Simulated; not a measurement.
# Run report: GaAs, single-point calculation

The run: single-point calculation of GaAs (2 atoms in the cell). Method and program: DFT, r2SCAN, plane waves, PAW.

The structure was built on a prototype by a generator. The geometry comes from this level: r2SCAN.

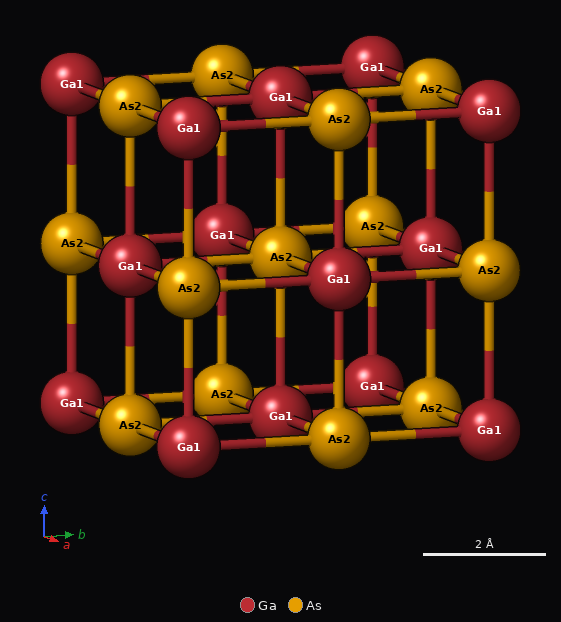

**Figure 1.** The input geometry (ball-and-stick view of the cell 4 times as large as that of the calculation, set on its symmetry axes, seen slightly off an axis; atoms are numbered from 1 in the order of the input).

### Outcome

| quantity | value |
| --- | --- |
| outcome | refused by the program |
| space group (tolerance 0.01 Å) | Fm-3m (225) |
| hardware | 4 CPU threads, shared host |

Some settings of this run were drawn to be unusual or wrong. The program refused the input: “invalid value for `kpoints.mp_grid.grid`: each dimension must be in 1..=255”

### The input
```yaml
crystal:
  lattice:
    - [0.0, 2.6645247173, 2.6645247173]
    - [2.6645247173, 0.0, 2.6645247173]
    - [2.6645247173, 2.6645247173, 0.0]
  atoms:
    - { symbol: Ga, position: [0.0, 0.0, 0.0] }
    - { symbol: As, position: [0.5, 0.5, 0.5] }
kpoints:
  mp_grid: { grid: [0, 4, 4] }
hamiltonian:
  xc: r2scan
scf:
  occupations: { method: fermi_dirac, width: 0.02 }
  n_extra_bands: 4
output:
  forces: true
  stress: true
  eigenvalues: true
```

Launched with:
```bash
dft run input.yaml --threads 4 --pin off --max-ram 3686MiB --backend cpu --events-out ev --progress --plain --runs-dir out
```

### Output
```
Error: invalid value for `kpoints.mp_grid.grid`: each dimension must be in 1..=255
```

The run behind this (2 atoms in its input) lasted 0.16 s of wall time on 4 threads (processor not recorded). The program was a development build.
